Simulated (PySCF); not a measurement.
## Electronic structure of H$_{7}$P$_{3}$Si$_{2}$ (SMILES P[SiH]1P[SiH2]P1) in real space

Input

```
{"job": {"kind": "nmr", "xc": "PBE0", "basis": "pcSseg-1"}, "charge": 0, "multiplicity": 1}
P      2.455746     0.809150    -0.107210
Si     0.722897    -0.570050     0.301180
P     -0.594978    -0.983817    -1.505541
Si    -2.178151    -0.054248    -0.184826
P     -0.886322     0.336641     1.629367
H      3.213653    -0.181305    -0.702329
H      3.023853     0.591509     1.133589
H      1.056195    -1.882560     0.878770
H     -0.270957     0.182135    -2.174289
H     -3.181486    -1.061568     0.145689
H     -2.758018     1.162191    -0.748265
H     -0.601233     1.651238     1.307838
```

Run with:

```sh
OMP_NUM_THREADS=1 python probes_run.py task.json out
```

Geometry: GFN2-xTB.

Computed with PBE0/pcSseg-1, SCF density, gas phase, non-relativistic (PySCF 2.14.0).

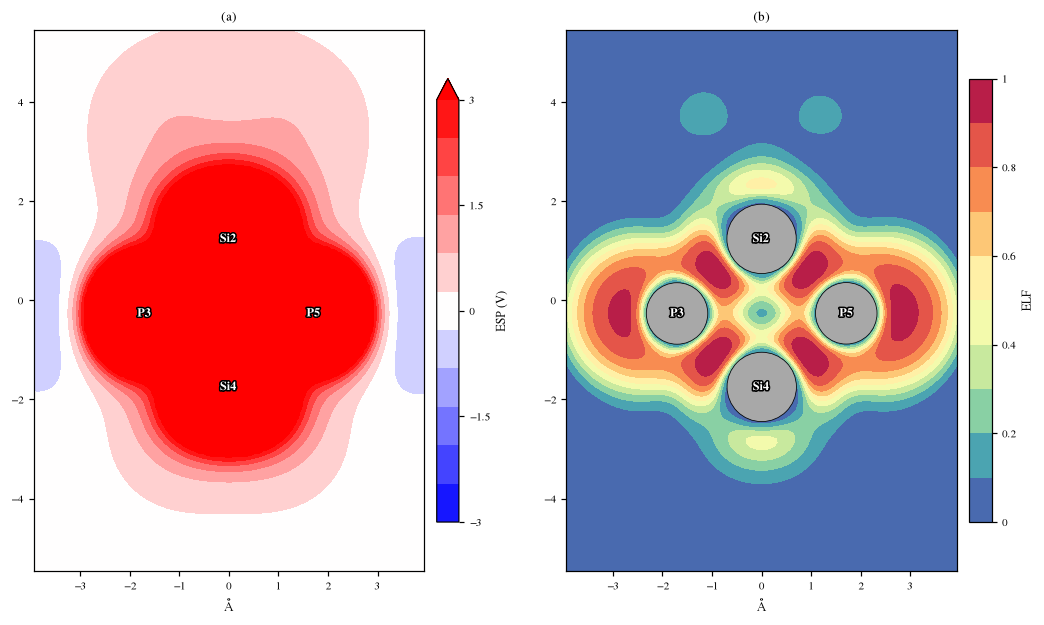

Figure 1. (a) molecular electrostatic potential; (b) electron localisation function on the plane of atoms Si2, P5 and Si4. Grey discs cover the atomic cores in the ELF map.

Question: What does the map show?

Answer: The section cuts through Si and P sites. Si–P (2.27 Å): the ELF peaks at about 0.95 between the atoms, as expected for localised, covalent bonding. The ELF also peaks beside P3 and P5, away from the bonds: lone-pair regions. In this plane, outside the dense part of the molecule, the potential is most negative (−0.6 V) near P3 and P5.

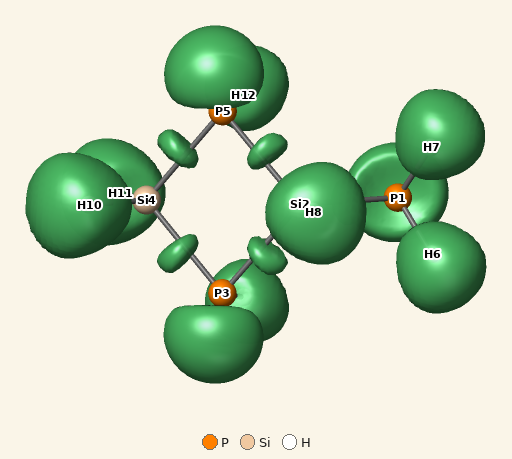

Figure 2. Isosurface of the ELF at 0.9 (green), seen across its widest extent. Only the valence region is drawn (cores and ρ < 0.01 e/Å³ removed).

Question: Describe the localisation domains.

Answer: At this value the surface marks out five regions between bonded P–Si atoms (shared pairs), seven regions around hydrogen nuclei and three lobes on P, pointing away from the bonds (lone pairs).


Si–P (2.25 Å): the ELF peaks at about 0.95 between the atoms: a covalent bond. P–H (1.38 Å): the ELF climbs to about 1 towards the hydrogen, as it does in any bond to H.

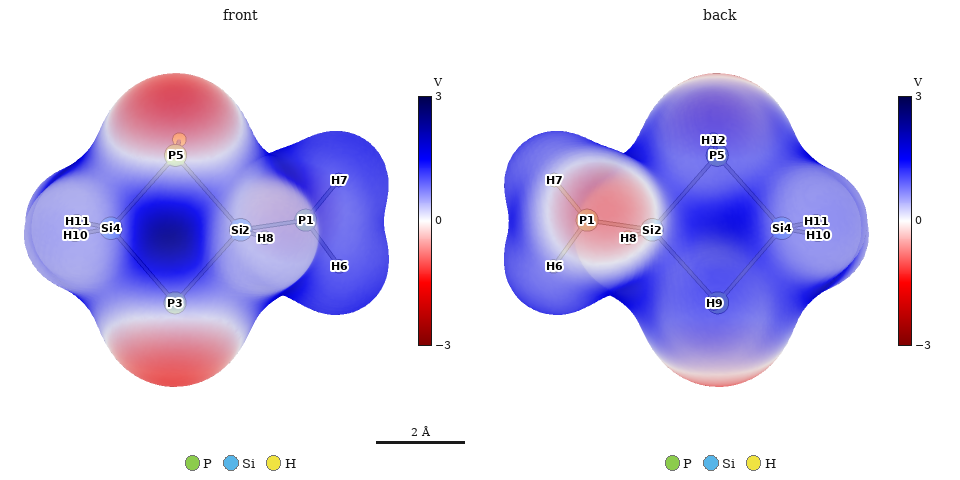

Figure 3. The electrostatic potential painted on the density surface at 0.004 e/bohr³, seen from the front and from behind; red is negative and blue positive.

Question: Where is the surface potential most negative and most positive?

Answer: The most negative region (about −1.1 V, or −25 kcal/mol for a unit charge) lies over P3 and P5, the most positive (about +2.3 V, or +53 kcal/mol for a unit charge) over Si2 and Si4.

Question: How polar is the molecule by this calculation?

Answer: Its dipole moment is 1.04 D.

Time and hardware: the PBE0/pcSseg-1 NMR shielding run behind this (12 atoms in its input) took 21 s of wall time on one thread of Arm Neoverse V2, with a peak memory of 0.75 GiB. The host was shared with other jobs, which can slow a run.
